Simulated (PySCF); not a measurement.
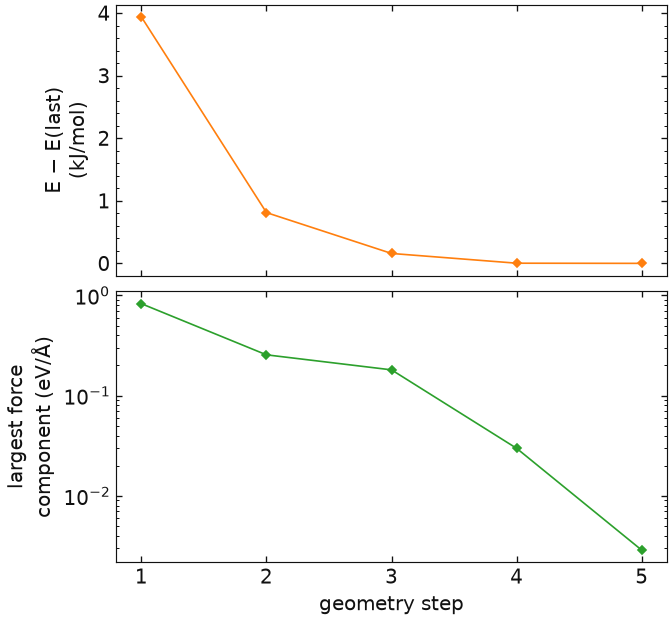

History of a geometry optimisation. The start has point group C2v, which is kept. A held symmetry can leave a saddle point.

IrS2 molecule (charge +1), multiplicity 3; PySCF 2.14.0, UKS-based PBE, Ir def2-SVP with ECP60, S def2-SVP; non-relativistic Hamiltonian with scalar-relativistic core potentials; density fitting.

> How did the optimisation end?

The optimisation met its thresholds at geometry 5, counting the start as the first. The energy fell by about 3.9 kJ/mol from the first step to the last. The largest force component goes from about 0.83 eV/Å at the start to 2.9 × 10⁻³ eV/Å at the end.

Timing: the PySCF run behind this (3 atoms in its input) took 3.9 s of wall time on 4 threads (processor not recorded).
